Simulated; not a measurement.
# Abstraction of F: C2HF5O + CH2F → C2HF4O + CH2F2

Species: C2HF5O ((difluoromethoxy)(trifluoro)methane) `FC(F)OC(F)(F)F`, singlet; CH2F `[CH2]F`, doublet; C2HF4O `F[C](F)OC(F)F`, doublet; CH2F2 (difluoromethane) `FCF`, singlet. A radical takes F: the energy is the difference in strength between two C–F bonds in different surroundings.

Shapes, held fixed at every level: PBE0-D4/def2-TZVP. Flexible molecules stand in one conformer, not always the lowest. Programs: an electronic-structure code. Electronic energies: no zero-point or thermal term.

```json
{"level": "r2SCAN-D4/def2-TZVPP", "kind": "meta-GGA", "ΔE (kJ/mol)": "+29.8", "less CCSD(T)/CBS estimate": "-0.9", "core time (sum over the molecules)": "48 s"}
{"level": "B3LYP-D4/def2-TZVPP", "kind": "global hybrid", "ΔE (kJ/mol)": "+21.9", "less CCSD(T)/CBS estimate": "-8.8", "core time (sum over the molecules)": "53 s"}
{"level": "PBE0-D4/def2-TZVPP", "kind": "global hybrid", "ΔE (kJ/mol)": "+25.7", "less CCSD(T)/CBS estimate": "-5.0", "core time (sum over the molecules)": "37 s"}
{"level": "wB97X-V/def2-TZVPP", "kind": "range-separated hybrid", "ΔE (kJ/mol)": "+29.3", "less CCSD(T)/CBS estimate": "-1.4", "core time (sum over the molecules)": "78 s"}
{"level": "B2PLYP/def2-TZVPP", "kind": "double hybrid", "ΔE (kJ/mol)": "+23.9", "less CCSD(T)/CBS estimate": "-6.8", "core time (sum over the molecules)": "64 s"}
{"level": "MP2/def2-TZVPP", "kind": "perturbation theory", "ΔE (kJ/mol)": "+30.1", "less CCSD(T)/CBS estimate": "-0.6", "core time (sum over the molecules)": "–"}
{"level": "CCSD/def2-TZVPP", "kind": "coupled cluster or CI", "ΔE (kJ/mol)": "+32.5", "less CCSD(T)/CBS estimate": "+1.8", "core time (sum over the molecules)": "–"}
{"level": "CCSD(T)/CBS estimate", "kind": "coupled cluster or CI", "ΔE (kJ/mol)": "+30.7", "less CCSD(T)/CBS estimate": "0.0", "core time (sum over the molecules)": "4.1 min"}
```

The highest level, CCSD(T)/CBS estimate, gives ΔE = +30.7 kJ/mol; the levels span +21.9 to +32.5. The column of differences is taken from that level and isn't an error. No measured value is set beside it here. Open shells run unrestricted unless RO is named. The CBS estimate extrapolates MP2 from def2-TZVPP and def2-QZVPP and adds CCSD(T) − MP2 in the triple-zeta set, cores frozen. Core time is wall time times threads, on shared x86 and Arm servers, and rough.

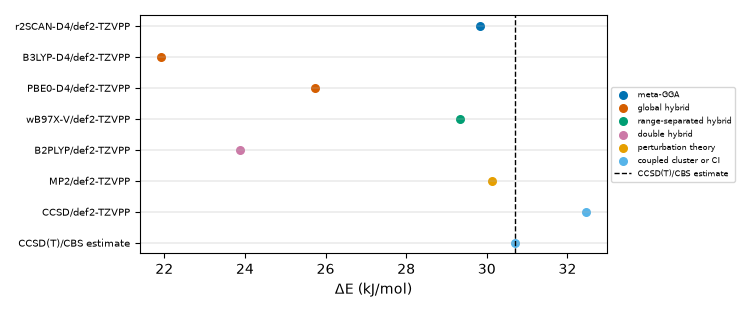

The values of the table, level by level.

Time and hardware: 26 of the runs behind this (inputs of 4 to 9 atoms) took 0.45 to 27 s of wall time each (median 7.5 s), on 2 threads of AMD EPYC 7R13 (where recorded), plus one NVIDIA H100 GPU for 2 of the runs. Of these: PBE0-D4/def2-TZVPP single point (4 runs, 4 to 9 atoms), 0.45 to 9 s each on 2 threads; B3LYP-D4/def2-TZVPP single point (4 runs, 4 to 9 atoms), 0.65 to 14 s each on 2 threads; PBE0-D4/def2-TZVP vibrational analysis (2 runs, 4 to 5 atoms), 7 to 8 s each on 2 threads; CCSD(T)/def2-TZVPP single point (4 runs, 4 to 9 atoms), 2.5 to 27 s each on 2 threads, plus one NVIDIA H100 GPU for 2 of the runs. This isn't a like-for-like benchmark. Some hosts and some GPUs were shared, so the times are rough. The program was a development build.
